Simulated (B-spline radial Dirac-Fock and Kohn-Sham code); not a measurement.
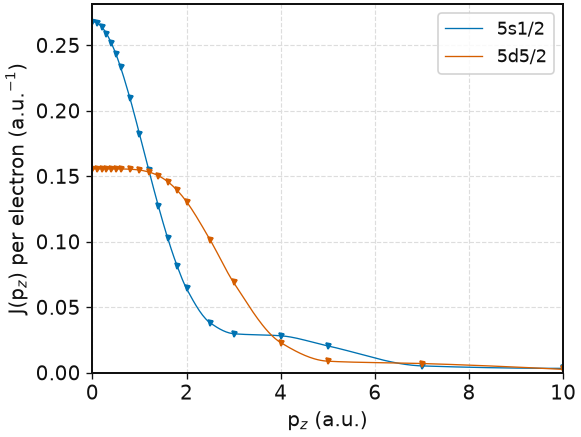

Fig. 1. Compton profiles of the subshells 5s1/2 and 5d5/2, per electron. Species: At¹⁵⁺ ([Xe] 4f14 5d2). The calculation used the impulse approximation on Dirac–Fock orbitals (average of configuration) (a radial B-spline solver). Open shells are averaged over j.

5s1/2: J(0) = 0.268, half width 1.4 a.u., ⟨p⟩ = 4.50 a.u.; 5d5/2: J(0) = 0.156, half width 2.9 a.u., ⟨p⟩ = 4.63 a.u. Of these the tallest at pz = 0 is 5s1/2.
